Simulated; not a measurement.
Si2NH9O: several calculations on one system

Part 1: Relaxation

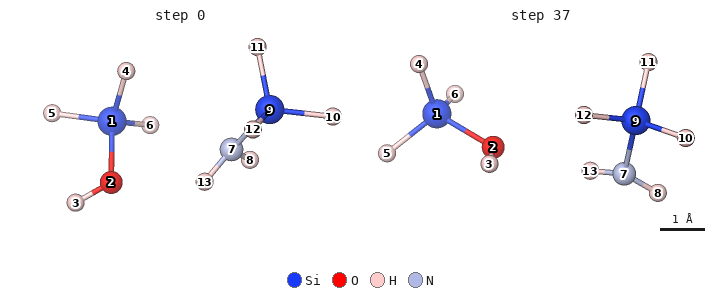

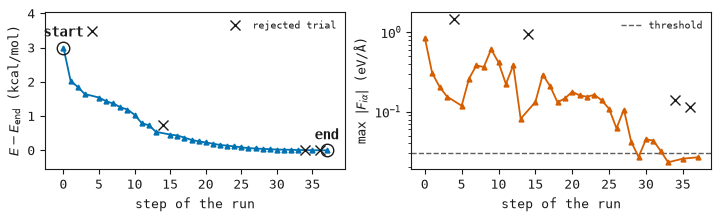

First and last geometry of a relaxation of Si2NH9O, with the history of the run. A ball-and-stick model, seen at a tilt.

The run was meant to prepare an end point of a later path (reaction) calculation, from a guessed geometry; whether the relaxed structure still is that end point isn't judged here.

Theory: RHF/6-31G*.

Input file:
```yaml
crystal:
  periodic: [false, false, false]
  atoms:
    - { symbol: Si, position_ang: [-0.3531, 0.24759, 0.015421] }
    - { symbol: O, position_ang: [-0.67431, 0.016388, 1.639024] }
    - { symbol: H, position_ang: [-1.418676, 0.497031, 1.97454] }
    - { symbol: H, position_ang: [0.992972, 0.783191, -0.207182] }
    - { symbol: H, position_ang: [-1.321118, 1.271435, -0.449342] }
    - { symbol: H, position_ang: [-0.578947, -0.969575, -0.774863] }
    - { symbol: "N", position_ang: [1.441714, -1.895149, 1.16802] }
    - { symbol: H, position_ang: [1.039638, -2.684378, 0.704116] }
    - { symbol: Si, position_ang: [3.160223, -1.786814, 1.344749] }
    - { symbol: H, position_ang: [3.795194, -3.124062, 1.306848] }
    - { symbol: H, position_ang: [3.786802, -0.988036, 0.270509] }
    - { symbol: H, position_ang: [3.450568, -1.136423, 2.637932] }
    - { symbol: H, position_ang: [0.839438, -1.571197, 1.929828] }
basis:
  gaussian: { orbitals: "6-31G*" }
hamiltonian:
  xc: hf
relax:
  f_tol: 0.03
  max_steps: 50
```

Command:
```bash
dft run input.yaml --threads 1 --pin off --max-ram 2048MiB --backend cpu --events-out ev --progress --plain --runs-dir out
```

**What do the curves and the structures tell?**

It converged. The energy falls by 3.00 kcal/mol in 33 accepted moves (37 points after the start). The largest force component goes from 0.86 to 0.027 eV/Å. The line search rejected the trial steps at points 4, 14, 34, 36 of the run, counted from 0. The forces were under the threshold at step 29 (counted from 0), but the run went on from there. The atom that moves furthest after the best rigid fit is H3 (1.61 Å). By element the largest moves are H 1.61 Å, O 1.03 Å, N 0.95 Å, Si 0.85 Å. Among the contacts that change: N7–H13 1.024 → 1.000 Å, Si1–O2 1.671 → 1.654 Å, N7–Si9 1.731 → 1.721 Å, Si1–H4 1.466 → 1.476 Å. Bond angles that change, for instance: O2–Si1–H6 112.2° → 106.5°, O2–Si1–H5 105.9° → 111.0°, Si1–O2–H3 115.1° → 118.8°. Among other motions, groups turn about Si1–O2 by about 65°. Cost: 65 s on 1 thread of Arm Neoverse V2, with other jobs on the host, peak memory 0.16 GiB.

```
step  E − E(0), kcal/mol  largest force component, eV/Å      note
   0                0.00                         0.8574          
   1               -0.97                         0.3068          
   2               -1.15                         0.2071          
   3               -1.36                         0.1558          
   4                0.49                         1.4696  rejected
   5               -1.46                         0.1193          
   6               -1.57                         0.2618          
   7               -1.63                         0.3835          
   8               -1.74                         0.3651          
   9               -1.81                         0.6104          
  10               -1.96                         0.4176          
  11               -2.21                         0.2239          
  13               -2.46                         0.0817          
  14               -2.27                         0.9442  rejected
  16               -2.57                         0.2930          
  17               -2.63                         0.2101          
  19               -2.74                         0.1475          
  20               -2.77                         0.1786          
  21               -2.81                         0.1608          
  23               -2.87                         0.1636          
  24               -2.89                         0.1394          
  26               -2.94                         0.0620          
  27               -2.95                         0.1068          
  28               -2.96                         0.0418          
  30               -2.98                         0.0453          
  31               -2.98                         0.0435          
  33               -2.99                         0.0232          
  34               -2.99                         0.1409  rejected
  36               -2.99                         0.1146  rejected
  37               -3.00                         0.0268
```

Limits of the set-up: the start holds two separate molecules, 2.2 Å apart at their closest, whose relative position is a soft coordinate and is computed without a dispersion correction; Hartree-Fock leaves out electron correlation.

Part 2: Relaxation

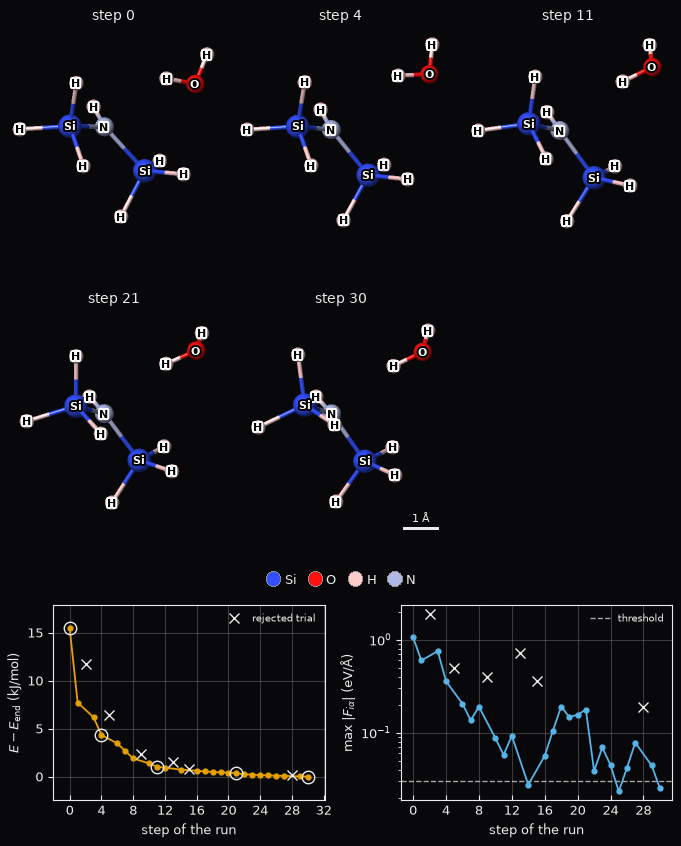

Frames of a relaxation of Si₂NH₉O, marked on the history of the run. Style: ball-and-stick. Shown at a tilt.

The run was meant to prepare an end point of a later path (reaction) calculation, from a guessed geometry; whether the relaxed structure still is that end point isn't judged here.

The calculation used RHF/6-31G*.

The input:
```yaml
crystal:
  periodic: [false, false, false]
  atoms:
    - { symbol: Si, position_ang: [0.440719, -0.389182, -0.38714] }
    - { symbol: O, position_ang: [-0.907721, -0.149005, 2.158218] }
    - { symbol: H, position_ang: [-1.486363, -0.342109, 2.882123] }
    - { symbol: H, position_ang: [1.140497, -0.416852, -1.692063] }
    - { symbol: H, position_ang: [0.463937, 1.002913, 0.075994] }
    - { symbol: H, position_ang: [-0.916629, -0.905732, -0.597438] }
    - { symbol: "N", position_ang: [1.287866, -1.465097, 0.766807] }
    - { symbol: H, position_ang: [0.79304, -2.320574, 0.935249] }
    - { symbol: Si, position_ang: [2.969618, -1.457999, 1.175457] }
    - { symbol: H, position_ang: [3.658715, -2.686336, 0.728627] }
    - { symbol: H, position_ang: [3.588119, -0.287101, 0.528084] }
    - { symbol: H, position_ang: [3.185305, -1.348764, 2.634756] }
    - { symbol: H, position_ang: [-0.056702, -0.574162, 2.350927] }
basis:
  gaussian: { orbitals: "6-31G*" }
hamiltonian:
  xc: hf
relax:
  f_tol: 0.03
  max_steps: 50
```

Launched with:
```bash
dft run input.yaml --threads 1 --pin off --max-ram 2048MiB --backend cpu --events-out ev --progress --plain --runs-dir out
```

What happens along the run?

Answer. The atom that moves furthest after the best rigid fit is H11 (1.00 Å). Largest moves by element: H 1.00 Å, O 0.83 Å, Si 0.33 Å, N 0.19 Å. Some distances before and after: Si1–N7 1.791 → 1.745 Å, O2–H13 0.971 → 0.950 Å, N7–Si9 1.731 → 1.744 Å, Si9–H12 1.479 → 1.474 Å. Among the angles between lasting bonds that change: H4–Si1–N7 109.5° → 112.8°, N7–Si9–H12 112.0° → 109.1°, H8–N7–Si9 116.3° → 113.7°. Among other motions, groups turn about Si1–N7 by about 30°, N7–Si9 by about 25°. After 24 accepted moves (30 points after the start) the energy has fallen by 15.4 kJ/mol. Largest force component: 1.1 eV/Å at the start, 0.025 eV/Å at the end. The line search rejected the trial steps at points 2, 5, 9, 13, 15, 28 of the run, counted from 0. The forces were under the threshold at step 14 (counted from 0), but the run went on from there. The run took 56 s on 1 thread of Arm Neoverse V2, on a shared host, peak memory 0.16 GiB. From step 0 to 4: O2 moves most (0.38 Å), energy −11.1 kJ/mol. From step 4 to 11: O2 moves most (0.41 Å), energy −3.31 kJ/mol. From step 11 to 21: H11 moves most (0.35 Å), energy −0.68 kJ/mol. From step 21 to 30: H11 moves most (0.32 Å), energy −0.34 kJ/mol.

| step | E − E(0), kJ/mol | largest force component, eV/Å | note |
| --- | --- | --- | --- |
| 0 | 0.00 | 1.0645 |  |
| 1 | -7.73 | 0.5974 |  |
| 2 | -3.70 | 1.9075 | rejected |
| 3 | -9.25 | 0.7537 |  |
| 4 | -11.11 | 0.3581 |  |
| 5 | -9.03 | 0.4985 | rejected |
| 6 | -11.99 | 0.2048 |  |
| 7 | -12.78 | 0.1358 |  |
| 8 | -13.55 | 0.1899 |  |
| 9 | -13.07 | 0.3954 | rejected |
| 10 | -14.07 | 0.0876 |  |
| 11 | -14.42 | 0.0575 |  |
| 12 | -14.51 | 0.0924 |  |
| 13 | -13.95 | 0.7127 | rejected |
| 14 | -14.72 | 0.0276 |  |
| 15 | -14.68 | 0.3611 | rejected |
| 16 | -14.83 | 0.0562 |  |
| 17 | -14.91 | 0.1054 |  |
| 18 | -14.96 | 0.1910 |  |
| 19 | -15.01 | 0.1466 |  |
| 21 | -15.10 | 0.1766 |  |
| 22 | -15.20 | 0.0387 |  |
| 23 | -15.25 | 0.0692 |  |
| 24 | -15.28 | 0.0447 |  |
| 25 | -15.31 | 0.0233 |  |
| 26 | -15.36 | 0.0419 |  |
| 27 | -15.37 | 0.0779 |  |
| 28 | -15.26 | 0.1897 | rejected |
| 29 | -15.43 | 0.0444 |  |
| 30 | -15.45 | 0.0252 |  |

Limits of the set-up: the start holds two separate molecules, 2.3 Å apart at their closest, whose relative position is a soft coordinate and is computed without a dispersion correction; Hartree-Fock leaves out electron correlation.

Part 3: Path

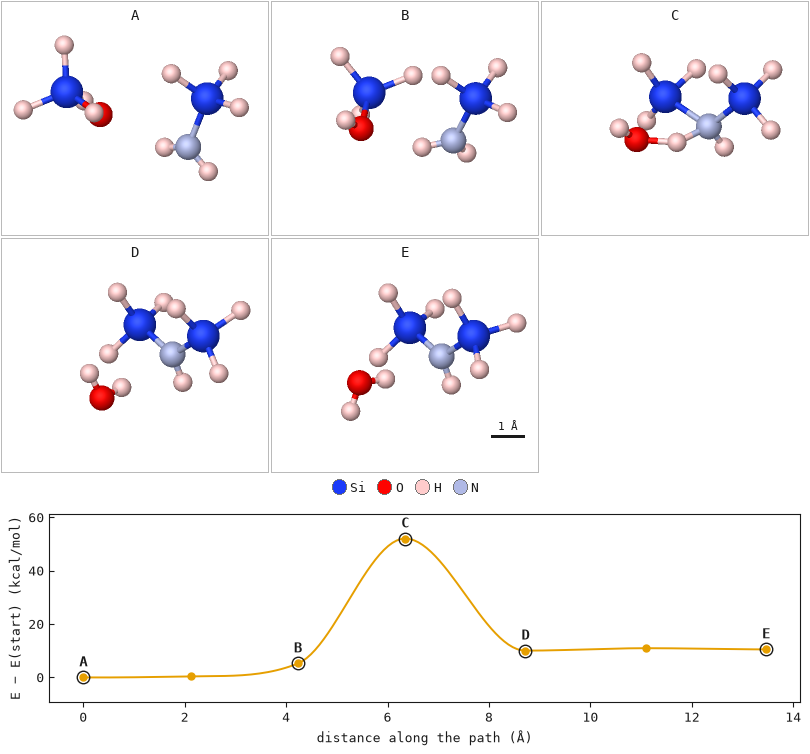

NEB run on Si$_{2}$NH$_{9}$O, made up at the start of SiH4O and SiNH₅. Images are numbered from 0 (start) to 6 (end). Frames A to E are images 0, 2, 3, 4, 6. The picture is a ball-and-stick view, seen at a tilt.

Level of theory: RHF/6-31G*. Settings: 5 movable images; climbing image; force threshold 0.05 eV/Å; iteration limit 60; starting path through a guess of the saddle point.

Read off the barrier and say what moves.

Answer. The highest point, image 3, lies 52.1 kcal/mol above the start and 41.6 kcal/mol above the end; the end is at +10.5 kcal/mol relative to the start. The path has more than one stage, and so few images may leave a stage unresolved. Breaking: H–N (1.00 → 2.27 Å), O–Si (1.65 → 3.69 Å). Forming: H–O (2.31 → 0.95 Å), N–Si (4.74 → 1.75 Å). The band converged in 59 iterations. The largest component of the band force went from 30 to 0.035 eV/Å. The climbing image converged on the top of the path. Its vibrational analysis gives one imaginary mode (1617i cm⁻¹), as a transition state must have.

Limits of the set-up: the start holds two separate molecules, 2.3 Å apart at their closest, whose relative position is a soft coordinate and is computed without a dispersion correction; Hartree-Fock leaves out electron correlation.

Cost: 7.6 min on 1 thread of Arm Neoverse V2, on a shared host, peak memory 0.16 GiB.
